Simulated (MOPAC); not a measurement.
**C2H4S (SMILES C=CS) at PM6**

Aim: a geometry optimisation of C2H4S. 

The calculation is run with MOPAC 23.2.5.

9 further runs of the same task are left out: 9 set aside as unsound or not needed.

### Step 1. Starting point

The species is C2H4S (7 atoms), meant as a singlet with charge 0. As SMILES, `C=CS`. All atoms were displaced at random from a relaxed shape. The run starts from this shape.

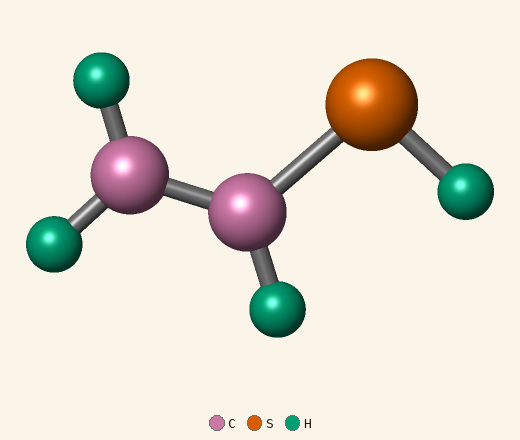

The structure, seen from a chosen angle (carbon pink, sulfur orange, hydrogen teal).

### Step 2. A geometry optimisation at PM6

Contents of job.mop:

```
PM6 MULLIK GNORM=0.01 CYCLES=300 BONDS DISP EF AUX(PRECISION=6) THREADS=1
C2H4S optimise
C=CS
C     -0.955577 1     0.311475 1    -0.524249 1
C      0.208822 1     0.183247 1     0.066867 1
S      0.770052 1    -1.368920 1     0.667343 1
H     -1.626096 1    -0.484984 1    -0.686906 1
H     -1.278292 1     1.290981 1    -0.890224 1
H      0.908454 1     0.993858 1     0.232027 1
H      1.967600 1    -0.922785 1     1.138489 1
```

Started as:

```console
$ mopac job.mop
```

job.out:

```text
MOPAC v23.2.5
PM6 CALCULATION RESULTS

 *  PM6        - The PM6 Hamiltonian to be used
 *  EF         - USE EF ROUTINE FOR MINIMUM SEARCH
 *  THREADS=1  - MULTI-THREADING NOT USED
 *  CYCLES=    - DO A MAXIMUM OF 300 STEPS
 *  GNORM      - EXIT WHEN GRADIENT NORM DROPS BELOW 0.010
 *  AUX        - OUTPUT AUXILIARY INFORMATION
 *  DISP       - PRINT DISPERSION AND HYDROGEN BOND ENERGIES
 *  BONDS      - FINAL BOND-ORDER MATRIX TO BE PRINTED
 *  MULLIK     - THE MULLIKEN ANALYSIS TO BE PERFORMED
PM6 MULLIK GNORM=0.01 CYCLES=300 BONDS DISP EF AUX(PRECISION=6) THREADS=1
 C2H4S optimise
 C=CS
   ATOM   CHEMICAL          X               Y               Z
  NUMBER   SYMBOL      (ANGSTROMS)     (ANGSTROMS)     (ANGSTROMS)

     1       C         -0.95557700  *   0.31147500  *  -0.52424900  *
     2       C          0.20882200  *   0.18324700  *   0.06686700  *
     3       S          0.77005200  *  -1.36892000  *   0.66734300  *
     4       H         -1.62609600  *  -0.48498400  *  -0.68690600  *
     5       H         -1.27829200  *   1.29098100  *  -0.89022400  *
     6       H          0.90845400  *   0.99385800  *   0.23202700  *
     7       H          1.96760000  *  -0.92278500  *   1.13848900  *

          CARTESIAN COORDINATES

    NO.       ATOM           X           Y           Z

     1         C         -0.9556      0.3115     -0.5242
     2         C          0.2088      0.1832      0.0669
     3         S          0.7701     -1.3689      0.6673
     4         H         -1.6261     -0.4850     -0.6869
     5         H         -1.2783      1.2910     -0.8902
     6         H          0.9085      0.9939      0.2320
     7         H          1.9676     -0.9228      1.1385

           Empirical Formula: C2 H4 S  =     7 atoms

      MOLECULAR POINT GROUP   :   Cs

      RHF CALCULATION, NO. OF DOUBLY OCCUPIED LEVELS = 9

          Geometry optimization using EF

          DIAGONAL MATRIX USED AS START HESSIAN

 CYCLE:     1 TIME:   0.008 TIME LEFT:  2.00D  GRAD.:   169.342 HEAT:  18.56145
 CYCLE:     2 TIME:   0.000 TIME LEFT:  2.00D  GRAD.:    61.247 HEAT:  18.06863
 CYCLE:     3 TIME:   0.000 TIME LEFT:  2.00D  GRAD.:    35.283 HEAT:  17.44658
 CYCLE:     4 TIME:   0.008 TIME LEFT:  2.00D  GRAD.:    15.784 HEAT:  17.12461
 CYCLE:     5 TIME:   0.000 TIME LEFT:  2.00D  GRAD.:    27.096 HEAT:  16.97775
 CYCLE:     6 TIME:   0.000 TIME LEFT:  2.00D  GRAD.:    11.010 HEAT:  16.89212
 CYCLE:     7 TIME:   0.000 TIME LEFT:  2.00D  GRAD.:     6.092 HEAT:  16.80864
 CYCLE:     8 TIME:   0.000 TIME LEFT:  2.00D  GRAD.:     3.489 HEAT:  16.76684
 CYCLE:     9 TIME:   0.000 TIME LEFT:  2.00D  GRAD.:     3.665 HEAT:  16.75769
 CYCLE:    10 TIME:   0.008 TIME LEFT:  2.00D  GRAD.:     2.786 HEAT:  16.74461
 CYCLE:    11 TIME:   0.000 TIME LEFT:  2.00D  GRAD.:     2.809 HEAT:  16.72691
 CYCLE:    12 TIME:   0.000 TIME LEFT:  2.00D  GRAD.:     2.231 HEAT:  16.71839
 CYCLE:    13 TIME:   0.000 TIME LEFT:  2.00D  GRAD.:     1.395 HEAT:  16.71161
 CYCLE:    14 TIME:   0.000 TIME LEFT:  2.00D  GRAD.:     1.003 HEAT:  16.70993
 CYCLE:    15 TIME:   0.000 TIME LEFT:  2.00D  GRAD.:     0.727 HEAT:  16.70856
 CYCLE:    16 TIME:   0.000 TIME LEFT:  2.00D  GRAD.:     0.470 HEAT:  16.70802
 CYCLE:    17 TIME:   0.008 TIME LEFT:  2.00D  GRAD.:     0.231 HEAT:  16.70753
 CYCLE:    18 TIME:   0.000 TIME LEFT:  2.00D  GRAD.:     0.143 HEAT:  16.70739
 CYCLE:    19 TIME:   0.000 TIME LEFT:  2.00D  GRAD.:     0.121 HEAT:  16.70732
 CYCLE:    20 TIME:   0.000 TIME LEFT:  2.00D  GRAD.:     0.059 HEAT:  16.70730
 CYCLE:    21 TIME:   0.000 TIME LEFT:  2.00D  GRAD.:     0.041 HEAT:  16.70729
 CYCLE:    22 TIME:   0.008 TIME LEFT:  2.00D  GRAD.:     0.032 HEAT:  16.70728
 CYCLE:    23 TIME:   0.000 TIME LEFT:  2.00D  GRAD.:     0.031 HEAT:  16.70727
 CYCLE:    24 TIME:   0.000 TIME LEFT:  2.00D  GRAD.:     0.034 HEAT:  16.70726
 CYCLE:    25 TIME:   0.000 TIME LEFT:  2.00D  GRAD.:     1.002 HEAT:  16.71151
 CYCLE:    26 TIME:   0.000 TIME LEFT:  2.00D  GRAD.:     0.059 HEAT:  16.70725
 CYCLE:    27 TIME:   0.000 TIME LEFT:  2.00D  GRAD.:     0.070 HEAT:  16.70723
 CYCLE:    28 TIME:   0.008 TIME LEFT:  2.00D  GRAD.:     0.057 HEAT:  16.70722
 CYCLE:    29 TIME:   0.000 TIME LEFT:  2.00D  GRAD.:     0.089 HEAT:  16.70720
 CYCLE:    30 TIME:   0.000 TIME LEFT:  2.00D  GRAD.:     0.068 HEAT:  16.70718
 CYCLE:    31 TIME:   0.008 TIME LEFT:  2.00D  GRAD.:     1.036 HEAT:  16.70966
 CYCLE:    32 TIME:   0.000 TIME LEFT:  2.00D  GRAD.:     0.070 HEAT:  16.70714
 CYCLE:    33 TIME:   0.000 TIME LEFT:  2.00D  GRAD.:     0.044 HEAT:  16.70713
 CYCLE:    34 TIME:   0.000 TIME LEFT:  2.00D  GRAD.:     0.054 HEAT:  16.70713
 CYCLE:    35 TIME:   0.000 TIME LEFT:  2.00D  GRAD.:     0.032 HEAT:  16.70712
 CYCLE:    36 TIME:   0.000 TIME LEFT:  2.00D  GRAD.:     0.022 HEAT:  16.70711
 CYCLE:    37 TIME:   0.008 TIME LEFT:  2.00D  GRAD.:     0.072 HEAT:  16.70710
 CYCLE:    38 TIME:   0.000 TIME LEFT:  2.00D  GRAD.:     0.023 HEAT:  16.70711
 CYCLE:    39 TIME:   0.000 TIME LEFT:  2.00D  GRAD.:     0.025 HEAT:  16.70710
 CYCLE:    40 TIME:   0.000 TIME LEFT:  2.00D  GRAD.:     0.016 HEAT:  16.70710
 CYCLE:    41 TIME:   0.000 TIME LEFT:  2.00D  GRAD.:     0.022 HEAT:  16.70710
 CYCLE:    42 TIME:   0.000 TIME LEFT:  2.00D  GRAD.:     0.009 HEAT:  16.70710

     GRADIENT =  0.00940 IS LESS THAN CUTOFF =  0.01000

 -------------------------------------------------------------------------------
 PM6 MULLIK GNORM=0.01 CYCLES=300 BONDS DISP EF AUX(PRECISION=6) THREADS=1
 C2H4S optimise
 C=CS

     GEOMETRY OPTIMISED USING EIGENVECTOR FOLLOWING (EF).
     SCF FIELD WAS ACHIEVED

                              PM6 CALCULATION

          FINAL HEAT OF FORMATION =         16.70710 KCAL/MOL =      69.90250 KJ/MOL

          TOTAL ENERGY            =     -10911.03713 KCAL/MOL = ELECTRONIC ENERGY + CORE-CORE REPULSION
          ENERGY OF ATOMS         =      10927.74326 KCAL/MOL
                              SUM =         16.70613 KCAL/MOL
          DISPERSION ENERGY       =          0.00000 KCAL/MOL
                              SUM =         16.70613 KCAL/MOL = FINAL HEAT OF FORMATION

          TOTAL ENERGY            =       -473.14735 EV
          ELECTRONIC ENERGY       =      -1294.02995 EV
          CORE-CORE REPULSION     =        820.88260 EV
          COSMO AREA              =         97.37 SQUARE ANGSTROMS
          COSMO VOLUME            =         81.50 CUBIC ANGSTROMS

          GRADIENT NORM           =          0.00940          =       0.00355 PER ATOM
          IONIZATION POTENTIAL    =          8.868001 EV
          HOMO LUMO ENERGIES (EV) =         -8.868  0.432
          NO. OF FILLED LEVELS    =          9
          MOLECULAR WEIGHT        =         60.1136         POINT GROUP:  Cs

          MOLECULAR DIMENSIONS (Angstroms)

            Atom       Atom       Distance
            H     7    H     5     4.51617
            H     6    H     4     2.74452
            S     3    H     5     0.00424

          SCF CALCULATIONS        =         48

          WALL-CLOCK TIME         =      0.070 SECONDS
          COMPUTATION TIME        =      0.069 SECONDS

   ATOM   CHEMICAL          X               Y               Z
  NUMBER   SYMBOL      (ANGSTROMS)     (ANGSTROMS)     (ANGSTROMS)

     1       C         -0.94981295  *   0.31032644  *  -0.52171576  *
     2       C          0.23488563  *   0.21315799  *   0.07110817  *
     3       S          0.76225184  *  -1.36424425  *   0.66009289  *
     4       H         -1.62897684  *  -0.51957128  *  -0.67318193  *
     5       H         -1.33851430  *   1.24465914  *  -0.90816396  *
     6       H          0.90971120  *   1.05281049  *   0.21858008  *
     7       H          1.96356653  *  -1.02648943  *   1.17365605  *

                             CARTESIAN COORDINATES

   1    C       -0.949812946     0.310326439    -0.521715761
   2    C        0.234885626     0.213157995     0.071108165
   3    S        0.762251840    -1.364244251     0.660092894
   4    H       -1.628976844    -0.519571280    -0.673181929
   5    H       -1.338514299     1.244659138    -0.908163961
   6    H        0.909711202     1.052810490     0.218580077
   7    H        1.963566530    -1.026489427     1.173656053

           Empirical Formula: C2 H4 S  =     7 atoms

      MOLECULAR POINT GROUP   :   Cs

                  EIGENVALUES
 -30.33239 -26.06551 -19.95834 -16.53273 -14.41161 -12.97392 -11.74473 -11.00074
  -8.86800   0.43234   0.59344   1.04705   2.32531   2.43596   2.59341   2.89697
   3.71664   5.14766   5.44358   5.91960   6.19300

              NET ATOMIC CHARGES AND DIPOLE CONTRIBUTIONS

  ATOM NO.   TYPE          CHARGE      No. of ELECS.   s-Pop       p-Pop       d-Pop
    1          C          -0.319091        4.3191     1.11657     3.20252
    2          C          -0.148197        4.1482     1.12379     3.02441
    3          S          -0.193026        6.1930     1.91806     4.13861     0.13635
    4          H           0.164333        0.8357     0.83567
    5          H           0.158966        0.8410     0.84103
    6          H           0.157658        0.8423     0.84234
    7          H           0.179357        0.8206     0.82064
 DIPOLE           X         Y         Z       TOTAL
 POINT-CHG.     0.655     1.091     0.089     1.275
 HYBRID        -0.142     0.185    -0.108     0.257
 SUM            0.513     1.275    -0.019     1.375

          ATOMIC ORBITAL ELECTRON POPULATIONS

     Atom    s        px        py        pz      x^2-y^2     xz        z^2       yz        xy
    1  C   1.11657   1.03018   1.14802   1.02432
    2  C   1.12379   1.02879   0.98619   1.00943
    3  S   1.91806   1.24711   1.15374   1.73776   0.05079   0.03338   0.01654   0.01709   0.01856
    4  H   0.83567
    5  H   0.84103
    6  H   0.84234
    7  H   0.82064

          BONDING CONTRIBUTION OF EACH M.O.

  0.9877  1.7027  1.8126  1.9890  1.9824  1.8723  1.6006  1.4360  0.5119 -0.8856
 -1.9317 -0.7183 -0.0471 -0.0016 -0.1792 -0.7899 -1.5360 -1.9055 -1.9829 -1.9564
 -1.9609

            (VALENCIES)   BOND ORDERS

     1  C     (3.950)     2  C 1.960     4  H 0.962     5  H 0.959     3  S 0.065

     2  C     (3.964)     1  C 1.960     3  S 1.042     6  H 0.958

     3  S     (2.091)     2  C 1.042     7  H 0.960     1  C 0.065     5  H 0.014

     4  H     (0.973)     1  C 0.962

     5  H     (0.975)     1  C 0.959     3  S 0.014

     6  H     (0.975)     2  C 0.958

     7  H     (0.968)     3  S 0.960

           MULLIKEN POPULATION ANALYSIS

        MULLIKEN POPULATIONS AND CHARGES

      NO.  ATOM   POPULATION      CHARGE
        1    C     4.407430     -0.407430
        2    C     4.186246     -0.186246
        3    S     6.281904     -0.281904
        4    H     0.785282      0.214718
        5    H     0.793579      0.206421
        6    H     0.792286      0.207714
        7    H     0.753272      0.246728

          Chemical-Potential Equalization

          Energy                    =                  NaN   kcal/mol
          Pot(1)                    =                  NaN   eV
          Dipole correction(1)      =                  NaN   au

 *                    *
 * JOB ENDED NORMALLY *
 *                    *

 TOTAL JOB TIME:             0.07 SECONDS

 == MOPAC DONE ==
```

Wall time 0.1 s (1 thread of Arm Neoverse V1, shared host).

Steps, from the record of the run:

| step | energy from the first frame kept (eV) | largest force (eV/Å) |
| --- | --- | --- |
| 0 | 0.0000 | 5.3678 |
| 2 | -0.0483 | 1.1773 |
| 4 | -0.0687 | 0.8939 |
| 6 | -0.0760 | 0.1616 |
| 8 | -0.0782 | 0.0933 |
| 10 | -0.0796 | 0.0774 |
| 12 | -0.0802 | 0.0303 |
| 14 | -0.0803 | 0.0227 |
| 16 | -0.0804 | 0.0052 |
| 18 | -0.0804 | 0.0027 |
| 20 | -0.0804 | 0.0009 |
| 22 | -0.0804 | 0.0007 |
| 24 | -0.0802 | 0.0223 |
| 26 | -0.0804 | 0.0015 |
| 28 | -0.0804 | 0.0021 |
| 30 | -0.0803 | 0.0231 |
| 32 | -0.0804 | 0.0010 |
| 34 | -0.0804 | 0.0008 |
| 36 | -0.0804 | 0.0022 |
| 38 | -0.0804 | 0.0008 |
| 40 | -0.0804 | 0.0006 |
| 41 | -0.0804 | 0.0002 |

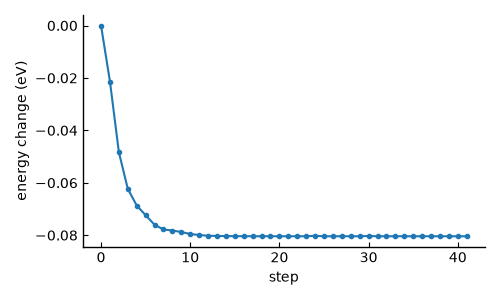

Energy along the run.

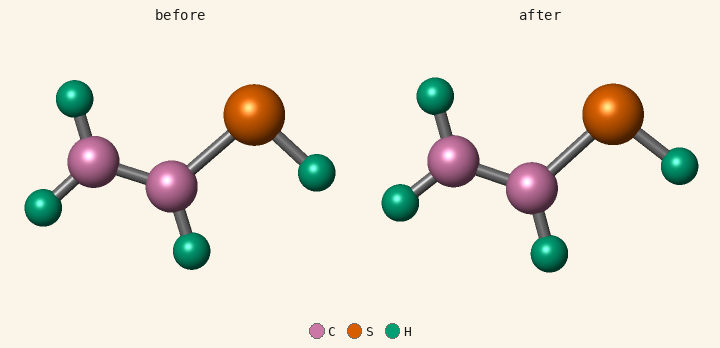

Before and after, at one scale.

After the run. Bond lengths: C1–C2 1.328 Å, C2–S3 1.764 Å, C1–H4 1.083 Å, C1–H5 1.083 Å, C2–H6 1.087 Å, S3–H7 1.349 Å. Angles: C1–C2–S3 118.7°, C1–C2–H6 123.9°, S3–C2–H6 117.4°, C2–C1–H4 124.4°, C2–C1–H5 122.8°, C2–S3–H7 99.8°, H4–C1–H5 112.7°.

### Step 3. Summary of results

Level: PM6.

| quantity | value |
| --- | --- |
| total energy at the end | -17.38784 Eh |
| dipole moment | 1.37 D |
| HOMO energy | -8.87 eV |
| LUMO energy | 0.43 eV |
| HOMO–LUMO gap | 9.30 eV |
| heat of formation | 16.7 kcal/mol |

At the final geometry: Bond lengths: C1–C2 1.328 Å, C2–S3 1.764 Å, C1–H4 1.083 Å, C1–H5 1.083 Å, C2–H6 1.087 Å, S3–H7 1.349 Å. Angles: C1–C2–S3 118.7°, C1–C2–H6 123.9°, S3–C2–H6 117.4°, C2–C1–H4 124.4°, C2–C1–H5 122.8°, C2–S3–H7 99.8°, H4–C1–H5 112.7°. The optimisation took 41 steps and changed the energy by -0.080 eV. Mulliken charges run from -0.41 on C1 to +0.25 on H7.
